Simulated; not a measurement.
**Molecular dynamics of CH₆O₂Si (part 1 of 3)**

The run: molecular dynamics of CH₆O₂Si. Method and program: RKS r2SCAN/6-31G.

It belongs to a series of runs on one base structure; here: dynamics from the start.

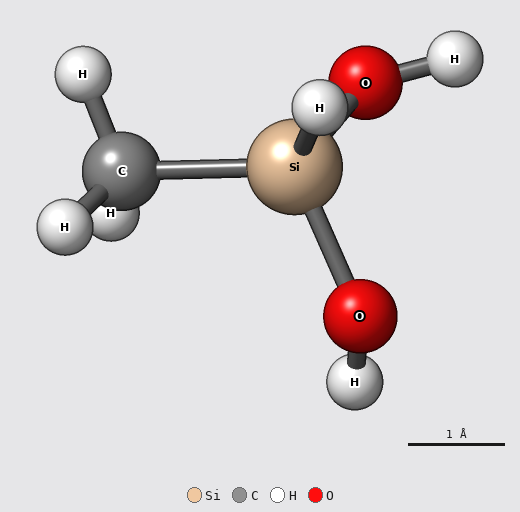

Fig. 1: The structure as given in the input (ball-and-stick view, seen at a tilt).

The input
```yaml
crystal:
  periodic: [false, false, false]
  atoms:
    - { symbol: Si, position_ang: [-0.078367, -0.050762, 0.096987] }
    - { symbol: C, position_ang: [0.057213, 0.038928, 1.973542] }
    - { symbol: H, position_ang: [-0.931025, -0.075339, 2.433097] }
    - { symbol: H, position_ang: [0.71946, -0.74179, 2.362084] }
    - { symbol: H, position_ang: [0.45144, 1.016026, 2.273321] }
    - { symbol: H, position_ang: [1.216199, 0.13543, -0.636164] }
    - { symbol: O, position_ang: [-1.216416, 1.187966, -0.281277] }
    - { symbol: H, position_ang: [-1.447159, 1.432969, -1.191946] }
    - { symbol: O, position_ang: [-0.58899, -1.596148, -0.473785] }
    - { symbol: H, position_ang: [-1.383154, -2.04368, -0.138259] }
basis:
  gaussian: { orbitals: "6-31G" }
hamiltonian:
  xc: r2scan
md:
  timestep: 0.5
  n_steps: 250
  ensemble: nve
  temperature: 1000.0
  initial_velocities: maxwell_boltzmann
  seed: 975793
```

Launch command:
```bash
dft run input.yaml --threads 1 --pin off --max-ram 2048MiB --backend cpu --events-out ev --progress --plain --runs-dir out
```

Output
```
Engine: dft, aarch64-unknown-linux-gnu
Functional definition: r2SCAN
  parameter k0 = 0.174
  parameter k1 = 0.065
  parameter a1 = 4.9479
  exchange = r2scan_x(k0 = k0, k1 = k1, a1 = a1)
  correlation = r2scan_c
671 factors; integrals over basis functions are off by at most 1.6e-4 eV
mean field evaluation 1: about -13090.3918 eV, gradient 7.8e1 eV
mean field evaluation 2: about -13069.2022 eV, gradient 1.3e2 eV
mean field evaluation 4: about -13102.0658 eV, gradient 5.5e0 eV
mean field evaluation 8: about -13102.1290 eV, gradient 9.9e-2 eV
mean field -13102.12906565 eV, -481.4943622206 hartree, gradient 8.1e-5 eV, S^2 0.000000; 0 other end points of the search recorded, 0 dependent functions left out
the calculation of the forces begins
reference -13102.12907466 eV, -481.4943625516 hartree; 21, 21 occupied and 31, 31 virtual orbitals, 671 factors
md step     0: t =     0.00 fs  T =  1000.0 K  F+E_penalty+E_count = -13102.12906565 eV  E_kin = 1.034080 eV  conserved = -13101.09498566 eV  (24 SCF iters)
these checks for a lower state are left out or cut short: starts, cluster_reference, orbital_swaps, neighbouring_geometries, increment
671 factors; integrals over basis functions are off by at most 1.7e-4 eV
mean field evaluation 16: about -13102.1231 eV, gradient 6.7e-3 eV
mean field -13102.11095303 eV, -481.4936965939 hartree, gradient 2.2e-5 eV, S^2 0.000000; 0 other end points of the search recorded, 0 dependent functions left out
the calculation of the forces begins
reference -13102.11096201 eV, -481.4936969239 hartree; 21, 21 occupied and 31, 31 virtual orbitals, 671 factors
md step     1: t =     0.50 fs  T =   982.9 K  F+E_penalty+E_count = -13102.11095303 eV  E_kin = 1.016376 eV  conserved = -13101.09457687 eV  (28 SCF iters)
[... from here on the SCF iterations and repeated set-up lines of each step are left out, up to the last step ...]
md step     2: t =     1.00 fs  T =   936.9 K  F+E_penalty+E_count = -13102.06243801 eV  E_kin = 0.968845 eV  conserved = -13101.09359342 eV  (27 SCF iters)
md step     3: t =     1.50 fs  T =   876.0 K  F+E_penalty+E_count = -13101.99836100 eV  E_kin = 0.905902 eV  conserved = -13101.09245859 eV  (28 SCF iters)
md step     4: t =     2.00 fs  T =   816.3 K  F+E_penalty+E_count = -13101.93585908 eV  E_kin = 0.844136 eV  conserved = -13101.09172298 eV  (27 SCF iters)
md step     5: t =     2.50 fs  T =   768.3 K  F+E_penalty+E_count = -13101.88620565 eV  E_kin = 0.794501 eV  conserved = -13101.09170421 eV  (27 SCF iters)
md step     6: t =     3.00 fs  T =   732.8 K  F+E_penalty+E_count = -13101.85008083 eV  E_kin = 0.757811 eV  conserved = -13101.09226994 eV  (27 SCF iters)
md step     7: t =     3.50 fs  T =   702.4 K  F+E_penalty+E_count = -13101.81934229 eV  E_kin = 0.726357 eV  conserved = -13101.09298546 eV  (27 SCF iters)
md step     8: t =     4.00 fs  T =   667.1 K  F+E_penalty+E_count = -13101.78330336 eV  E_kin = 0.689853 eV  conserved = -13101.09345041 eV  (27 SCF iters)
md step     9: t =     4.50 fs  T =   620.1 K  F+E_penalty+E_count = -13101.73473942 eV  E_kin = 0.641231 eV  conserved = -13101.09350875 eV  (27 SCF iters)
md step    10: t =     5.00 fs  T =   560.2 K  F+E_penalty+E_count = -13101.67249857 eV  E_kin = 0.579283 eV  conserved = -13101.09321603 eV  (27 SCF iters)
md step    11: t =     5.50 fs  T =   491.5 K  F+E_penalty+E_count = -13101.60091844 eV  E_kin = 0.508207 eV  conserved = -13101.09271132 eV  (29 SCF iters)
md step    12: t =     6.00 fs  T =   421.3 K  F+E_penalty+E_count = -13101.52780704 eV  E_kin = 0.435678 eV  conserved = -13101.09212911 eV  (28 SCF iters)
md step    13: t =     6.50 fs  T =   358.5 K  F+E_penalty+E_count = -13101.46230465 eV  E_kin = 0.370717 eV  conserved = -13101.09158731 eV  (27 SCF iters)
md step    14: t =     7.00 fs  T =   311.1 K  F+E_penalty+E_count = -13101.41292123 eV  E_kin = 0.321716 eV  conserved = -13101.09120549 eV  (28 SCF iters)
md step    15: t =     7.50 fs  T =   284.8 K  F+E_penalty+E_count = -13101.38558540 eV  E_kin = 0.294487 eV  conserved = -13101.09109867 eV  (28 SCF iters)
md step    16: t =     8.00 fs  T =   281.0 K  F+E_penalty+E_count = -13101.38187194 eV  E_kin = 0.290546 eV  conserved = -13101.09132587 eV  (27 SCF iters)
md step    17: t =     8.50 fs  T =   296.2 K  F+E_penalty+E_count = -13101.39817629 eV  E_kin = 0.306344 eV  conserved = -13101.09183226 eV  (25 SCF iters)
md step    18: t =     9.00 fs  T =   323.2 K  F+E_penalty+E_count = -13101.42664215 eV  E_kin = 0.334196 eV  conserved = -13101.09244625 eV  (27 SCF iters)
md step    19: t =     9.50 fs  T =   352.9 K  F+E_penalty+E_count = -13101.45783129 eV  E_kin = 0.364880 eV  conserved = -13101.09295154 eV  (27 SCF iters)
md step    20: t =    10.00 fs  T =   378.0 K  F+E_penalty+E_count = -13101.48403710 eV  E_kin = 0.390846 eV  conserved = -13101.09319092 eV  (27 SCF iters)
md step    21: t =    10.50 fs  T =   395.1 K  F+E_penalty+E_count = -13101.50168363 eV  E_kin = 0.408551 eV  conserved = -13101.09313230 eV  (27 SCF iters)
md step    22: t =    11.00 fs  T =   405.1 K  F+E_penalty+E_count = -13101.51181184 eV  E_kin = 0.418954 eV  conserved = -13101.09285736 eV  (28 SCF iters)
md step    23: t =    11.50 fs  T =   412.3 K  F+E_penalty+E_count = -13101.51881815 eV  E_kin = 0.426326 eV  conserved = -13101.09249257 eV  (28 SCF iters)
md step    24: t =    12.00 fs  T =   421.9 K  F+E_penalty+E_count = -13101.52843736 eV  E_kin = 0.436272 eV  conserved = -13101.09216577 eV  (29 SCF iters)
md step    25: t =    12.50 fs  T =   438.7 K  F+E_penalty+E_count = -13101.54566982 eV  E_kin = 0.453660 eV  conserved = -13101.09200957 eV  (27 SCF iters)
md step    26: t =    13.00 fs  T =   464.8 K  F+E_penalty+E_count = -13101.57275622 eV  E_kin = 0.480627 eV  conserved = -13101.09212967 eV  (27 SCF iters)
md step    27: t =    13.50 fs  T =   498.2 K  F+E_penalty+E_count = -13101.60771662 eV  E_kin = 0.515203 eV  conserved = -13101.09251315 eV  (28 SCF iters)
md step    28: t =    14.00 fs  T =   533.5 K  F+E_penalty+E_count = -13101.64466047 eV  E_kin = 0.551667 eV  conserved = -13101.09299345 eV  (29 SCF iters)
md step    29: t =    14.50 fs  T =   563.7 K  F+E_penalty+E_count = -13101.67625125 eV  E_kin = 0.582896 eV  conserved = -13101.09335561 eV  (28 SCF iters)
md step    30: t =    15.00 fs  T =   583.5 K  F+E_penalty+E_count = -13101.69687454 eV  E_kin = 0.603402 eV  conserved = -13101.09347229 eV  (29 SCF iters)
md step    31: t =    15.50 fs  T =   591.1 K  F+E_penalty+E_count = -13101.70458556 eV  E_kin = 0.611240 eV  conserved = -13101.09334599 eV  (27 SCF iters)
md step    32: t =    16.00 fs  T =   588.1 K  F+E_penalty+E_count = -13101.70117034 eV  E_kin = 0.608112 eV  conserved = -13101.09305842 eV  (27 SCF iters)
md step    33: t =    16.50 fs  T =   578.5 K  F+E_penalty+E_count = -13101.69096638 eV  E_kin = 0.598258 eV  conserved = -13101.09270792 eV  (28 SCF iters)
md step    34: t =    17.00 fs  T =   567.6 K  F+E_penalty+E_count = -13101.67934583 eV  E_kin = 0.586965 eV  conserved = -13101.09238106 eV  (29 SCF iters)
md step    35: t =    17.50 fs  T =   560.1 K  F+E_penalty+E_count = -13101.67132757 eV  E_kin = 0.579180 eV  conserved = -13101.09214788 eV  (26 SCF iters)
md step    36: t =    18.00 fs  T =   559.3 K  F+E_penalty+E_count = -13101.67045438 eV  E_kin = 0.578401 eV  conserved = -13101.09205372 eV  (28 SCF iters)
md step    37: t =    18.50 fs  T =   566.7 K  F+E_penalty+E_count = -13101.67810753 eV  E_kin = 0.586008 eV  conserved = -13101.09209916 eV  (27 SCF iters)
md step    38: t =    19.00 fs  T =   581.4 K  F+E_penalty+E_count = -13101.69350042 eV  E_kin = 0.601253 eV  conserved = -13101.09224786 eV  (27 SCF iters)
md step    39: t =    19.50 fs  T =   601.2 K  F+E_penalty+E_count = -13101.71420395 eV  E_kin = 0.621728 eV  conserved = -13101.09247632 eV  (27 SCF iters)
md step    40: t =    20.00 fs  T =   622.5 K  F+E_penalty+E_count = -13101.73648940 eV  E_kin = 0.643671 eV  conserved = -13101.09281806 eV  (27 SCF iters)
md step    41: t =    20.50 fs  T =   639.8 K  F+E_penalty+E_count = -13101.75493922 eV  E_kin = 0.661626 eV  conserved = -13101.09331338 eV  (27 SCF iters)
md step    42: t =    21.00 fs  T =   646.2 K  F+E_penalty+E_count = -13101.76210803 eV  E_kin = 0.668237 eV  conserved = -13101.09387112 eV  (27 SCF iters)
md step    43: t =    21.50 fs  T =   634.3 K  F+E_penalty+E_count = -13101.75011021 eV  E_kin = 0.655898 eV  conserved = -13101.09421267 eV  (27 SCF iters)
md step    44: t =    22.00 fs  T =   600.3 K  F+E_penalty+E_count = -13101.71479647 eV  E_kin = 0.620775 eV  conserved = -13101.09402139 eV  (27 SCF iters)
md step    45: t =    22.50 fs  T =   548.3 K  F+E_penalty+E_count = -13101.66024025 eV  E_kin = 0.567018 eV  conserved = -13101.09322200 eV  (27 SCF iters)
md step    46: t =    23.00 fs  T =   490.6 K  F+E_penalty+E_count = -13101.59950613 eV  E_kin = 0.507358 eV  conserved = -13101.09214839 eV  (27 SCF iters)
md step    47: t =    23.50 fs  T =   443.0 K  F+E_penalty+E_count = -13101.54944586 eV  E_kin = 0.458063 eV  conserved = -13101.09138266 eV  (28 SCF iters)
md step    48: t =    24.00 fs  T =   416.5 K  F+E_penalty+E_count = -13101.52200888 eV  E_kin = 0.430674 eV  conserved = -13101.09133453 eV  (28 SCF iters)
md step    49: t =    24.50 fs  T =   412.2 K  F+E_penalty+E_count = -13101.51815000 eV  E_kin = 0.426207 eV  conserved = -13101.09194344 eV  (27 SCF iters)
md step    50: t =    25.00 fs  T =   421.4 K  F+E_penalty+E_count = -13101.52857636 eV  E_kin = 0.435773 eV  conserved = -13101.09280348 eV  (28 SCF iters)
md step    51: t =    25.50 fs  T =   431.5 K  F+E_penalty+E_count = -13101.53968782 eV  E_kin = 0.446168 eV  conserved = -13101.09351938 eV  (29 SCF iters)
md step    52: t =    26.00 fs  T =   431.1 K  F+E_penalty+E_count = -13101.53968934 eV  E_kin = 0.445781 eV  conserved = -13101.09390841 eV  (28 SCF iters)
md step    53: t =    26.50 fs  T =   413.8 K  F+E_penalty+E_count = -13101.52180792 eV  E_kin = 0.427867 eV  conserved = -13101.09394057 eV  (28 SCF iters)
md step    54: t =    27.00 fs  T =   378.6 K  F+E_penalty+E_count = -13101.48514969 eV  E_kin = 0.391538 eV  conserved = -13101.09361186 eV  (25 SCF iters)
md step    55: t =    27.50 fs  T =   330.7 K  F+E_penalty+E_count = -13101.43489156 eV  E_kin = 0.341974 eV  conserved = -13101.09291748 eV  (29 SCF iters)
md step    56: t =    28.00 fs  T =   280.7 K  F+E_penalty+E_count = -13101.38216608 eV  E_kin = 0.290216 eV  conserved = -13101.09195021 eV  (29 SCF iters)
md step    57: t =    28.50 fs  T =   243.0 K  F+E_penalty+E_count = -13101.34226090 eV  E_kin = 0.251248 eV  conserved = -13101.09101321 eV  (29 SCF iters)
md step    58: t =    29.00 fs  T =   231.3 K  F+E_penalty+E_count = -13101.32971360 eV  E_kin = 0.239159 eV  conserved = -13101.09055480 eV  (29 SCF iters)
md step    59: t =    29.50 fs  T =   252.0 K  F+E_penalty+E_count = -13101.35149441 eV  E_kin = 0.260616 eV  conserved = -13101.09087806 eV  (30 SCF iters)
md step    60: t =    30.00 fs  T =   300.4 K  F+E_penalty+E_count = -13101.40254049 eV  E_kin = 0.310658 eV  conserved = -13101.09188224 eV  (28 SCF iters)
md step    61: t =    30.50 fs  T =   361.9 K  F+E_penalty+E_count = -13101.46731171 eV  E_kin = 0.374187 eV  conserved = -13101.09312458 eV  (29 SCF iters)
md step    62: t =    31.00 fs  T =   418.1 K  F+E_penalty+E_count = -13101.52649826 eV  E_kin = 0.432377 eV  conserved = -13101.09412127 eV  (28 SCF iters)
md step    63: t =    31.50 fs  T =   454.5 K  F+E_penalty+E_count = -13101.56455751 eV  E_kin = 0.469992 eV  conserved = -13101.09456592 eV  (29 SCF iters)
md step    64: t =    32.00 fs  T =   464.5 K  F+E_penalty+E_count = -13101.57470298 eV  E_kin = 0.480355 eV  conserved = -13101.09434762 eV  (28 SCF iters)
md step    65: t =    32.50 fs  T =   451.8 K  F+E_penalty+E_count = -13101.56071467 eV  E_kin = 0.467188 eV  conserved = -13101.09352700 eV  (28 SCF iters)
md step    66: t =    33.00 fs  T =   428.8 K  F+E_penalty+E_count = -13101.53579521 eV  E_kin = 0.443418 eV  conserved = -13101.09237694 eV  (28 SCF iters)
md step    67: t =    33.50 fs  T =   412.5 K  F+E_penalty+E_count = -13101.51800011 eV  E_kin = 0.426596 eV  conserved = -13101.09140408 eV  (28 SCF iters)
md step    68: t =    34.00 fs  T =   417.0 K  F+E_penalty+E_count = -13101.52235154 eV  E_kin = 0.431213 eV  conserved = -13101.09113853 eV  (27 SCF iters)
md step    69: t =    34.50 fs  T =   446.0 K  F+E_penalty+E_count = -13101.55293810 eV  E_kin = 0.461187 eV  conserved = -13101.09175101 eV  (28 SCF iters)
md step    70: t =    35.00 fs  T =   490.9 K  F+E_penalty+E_count = -13101.60046771 eV  E_kin = 0.507590 eV  conserved = -13101.09287801 eV  (28 SCF iters)
md step    71: t =    35.50 fs  T =   535.5 K  F+E_penalty+E_count = -13101.64766703 eV  E_kin = 0.553787 eV  conserved = -13101.09387961 eV  (27 SCF iters)
md step    72: t =    36.00 fs  T =   565.3 K  F+E_penalty+E_count = -13101.67885055 eV  E_kin = 0.584576 eV  conserved = -13101.09427470 eV  (25 SCF iters)
md step    73: t =    36.50 fs  T =   573.7 K  F+E_penalty+E_count = -13101.68727959 eV  E_kin = 0.593279 eV  conserved = -13101.09400071 eV  (27 SCF iters)
md step    74: t =    37.00 fs  T =   563.7 K  F+E_penalty+E_count = -13101.67632273 eV  E_kin = 0.582946 eV  conserved = -13101.09337654 eV  (28 SCF iters)
md step    75: t =    37.50 fs  T =   543.5 K  F+E_penalty+E_count = -13101.65481701 eV  E_kin = 0.561974 eV  conserved = -13101.09284256 eV  (27 SCF iters)
md step    76: t =    38.00 fs  T =   520.2 K  F+E_penalty+E_count = -13101.63057052 eV  E_kin = 0.537948 eV  conserved = -13101.09262302 eV  (27 SCF iters)
md step    77: t =    38.50 fs  T =   497.4 K  F+E_penalty+E_count = -13101.60694145 eV  E_kin = 0.514336 eV  conserved = -13101.09260527 eV  (27 SCF iters)
md step    78: t =    39.00 fs  T =   475.5 K  F+E_penalty+E_count = -13101.58429060 eV  E_kin = 0.491746 eV  conserved = -13101.09254422 eV  (27 SCF iters)
md step    79: t =    39.50 fs  T =   455.6 K  F+E_penalty+E_count = -13101.56346838 eV  E_kin = 0.471129 eV  conserved = -13101.09233965 eV  (28 SCF iters)
md step    80: t =    40.00 fs  T =   440.3 K  F+E_penalty+E_count = -13101.54736795 eV  E_kin = 0.455269 eV  conserved = -13101.09209879 eV  (27 SCF iters)
md step    81: t =    40.50 fs  T =   432.7 K  F+E_penalty+E_count = -13101.53947028 eV  E_kin = 0.447467 eV  conserved = -13101.09200294 eV  (28 SCF iters)
md step    82: t =    41.00 fs  T =   434.2 K  F+E_penalty+E_count = -13101.54118641 eV  E_kin = 0.449026 eV  conserved = -13101.09216026 eV  (28 SCF iters)
md step    83: t =    41.50 fs  T =   442.6 K  F+E_penalty+E_count = -13101.55019847 eV  E_kin = 0.457650 eV  conserved = -13101.09254853 eV  (28 SCF iters)
md step    84: t =    42.00 fs  T =   452.3 K  F+E_penalty+E_count = -13101.56076699 eV  E_kin = 0.467735 eV  conserved = -13101.09303189 eV  (29 SCF iters)
md step    85: t =    42.50 fs  T =   456.8 K  F+E_penalty+E_count = -13101.56581131 eV  E_kin = 0.472403 eV  conserved = -13101.09340878 eV  (27 SCF iters)
md step    86: t =    43.00 fs  T =   451.2 K  F+E_penalty+E_count = -13101.56003565 eV  E_kin = 0.466565 eV  conserved = -13101.09347043 eV  (27 SCF iters)
md step    87: t =    43.50 fs  T =   435.2 K  F+E_penalty+E_count = -13101.54308400 eV  E_kin = 0.449988 eV  conserved = -13101.09309623 eV  (28 SCF iters)
md step    88: t =    44.00 fs  T =   414.7 K  F+E_penalty+E_count = -13101.52120886 eV  E_kin = 0.428839 eV  conserved = -13101.09236982 eV  (28 SCF iters)
md step    89: t =    44.50 fs  T =   400.6 K  F+E_penalty+E_count = -13101.50582123 eV  E_kin = 0.414217 eV  conserved = -13101.09160454 eV  (27 SCF iters)
md step    90: t =    45.00 fs  T =   403.7 K  F+E_penalty+E_count = -13101.50865303 eV  E_kin = 0.417452 eV  conserved = -13101.09120109 eV  (27 SCF iters)
md step    91: t =    45.50 fs  T =   429.7 K  F+E_penalty+E_count = -13101.53573019 eV  E_kin = 0.444329 eV  conserved = -13101.09140087 eV  (24 SCF iters)
md step    92: t =    46.00 fs  T =   475.4 K  F+E_penalty+E_count = -13101.58374354 eV  E_kin = 0.491604 eV  conserved = -13101.09213995 eV  (27 SCF iters)
md step    93: t =    46.50 fs  T =   529.9 K  F+E_penalty+E_count = -13101.64100871 eV  E_kin = 0.547912 eV  conserved = -13101.09309715 eV  (27 SCF iters)
md step    94: t =    47.00 fs  T =   578.8 K  F+E_penalty+E_count = -13101.69237465 eV  E_kin = 0.598502 eV  conserved = -13101.09387310 eV  (27 SCF iters)
md step    95: t =    47.50 fs  T =   610.4 K  F+E_penalty+E_count = -13101.72538807 eV  E_kin = 0.631199 eV  conserved = -13101.09418875 eV  (27 SCF iters)
md step    96: t =    48.00 fs  T =   619.6 K  F+E_penalty+E_count = -13101.73469832 eV  E_kin = 0.640712 eV  conserved = -13101.09398603 eV  (27 SCF iters)
md step    97: t =    48.50 fs  T =   609.0 K  F+E_penalty+E_count = -13101.72310941 eV  E_kin = 0.629715 eV  conserved = -13101.09339414 eV  (27 SCF iters)
md step    98: t =    49.00 fs  T =   587.0 K  F+E_penalty+E_count = -13101.69966897 eV  E_kin = 0.607033 eV  conserved = -13101.09263553 eV  (27 SCF iters)
md step    99: t =    49.50 fs  T =   565.0 K  F+E_penalty+E_count = -13101.67620101 eV  E_kin = 0.584260 eV  conserved = -13101.09194146 eV  (27 SCF iters)
md step   100: t =    50.00 fs  T =   553.3 K  F+E_penalty+E_count = -13101.66361470 eV  E_kin = 0.572114 eV  conserved = -13101.09150076 eV  (27 SCF iters)
md step   101: t =    50.50 fs  T =   558.4 K  F+E_penalty+E_count = -13101.66886837 eV  E_kin = 0.577442 eV  conserved = -13101.09142626 eV  (27 SCF iters)
md step   102: t =    51.00 fs  T =   581.6 K  F+E_penalty+E_count = -13101.69316031 eV  E_kin = 0.601426 eV  conserved = -13101.09173411 eV  (27 SCF iters)
md step   103: t =    51.50 fs  T =   618.2 K  F+E_penalty+E_count = -13101.73166026 eV  E_kin = 0.639312 eV  conserved = -13101.09234797 eV  (28 SCF iters)
md step   104: t =    52.00 fs  T =   659.1 K  F+E_penalty+E_count = -13101.77472582 eV  E_kin = 0.681604 eV  conserved = -13101.09312191 eV  (27 SCF iters)
md step   105: t =    52.50 fs  T =   692.8 K  F+E_penalty+E_count = -13101.81027149 eV  E_kin = 0.716412 eV  conserved = -13101.09385906 eV  (28 SCF iters)
md step   106: t =    53.00 fs  T =   708.5 K  F+E_penalty+E_count = -13101.82696034 eV  E_kin = 0.732634 eV  conserved = -13101.09432678 eV  (27 SCF iters)
```

The r2SCAN/6-31G dynamics run behind this (10 atoms in its input) took 15 min (wall time) on one thread of Arm Neoverse V1, with a peak memory of 0.12 GiB. The host was shared, so the time is rough. The program was a development build.
